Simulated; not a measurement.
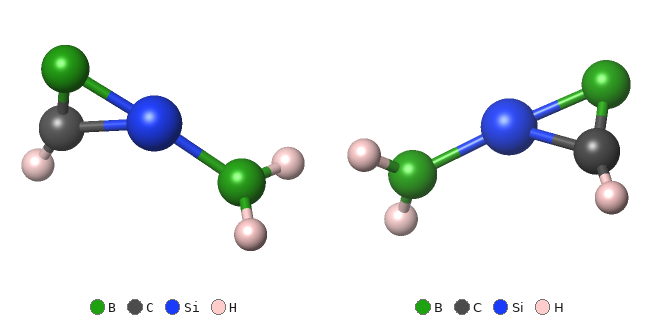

Two views of one molecule.

Charge 0, doublet. Computed geometry: PBE-D4/def2-SVP optimisation. No frequency run is at hand to confirm it as a minimum.

Give the formula.

Answer. CH₃B₂Si, 7 atoms: 1 carbon, 3 hydrogen, 2 boron and 1 silicon.

How many atoms are distinct by symmetry?

Answer. 6: 1 B, 1 C, 1 B, 1 Si, 2 H, 1 H.

Count the bonded pairs by element.

Answer. 2 B–H, 2 B–Si, 1 C–B, 1 C–H, 1 C–Si. Sticks follow a distance rule.

What is the point group of this geometry?

Answer. Cs.

Time and hardware: the run behind this (7 atoms in its input) took 16 s on 2 threads of Arm Neoverse V2. The host was shared, and the program was a development build.
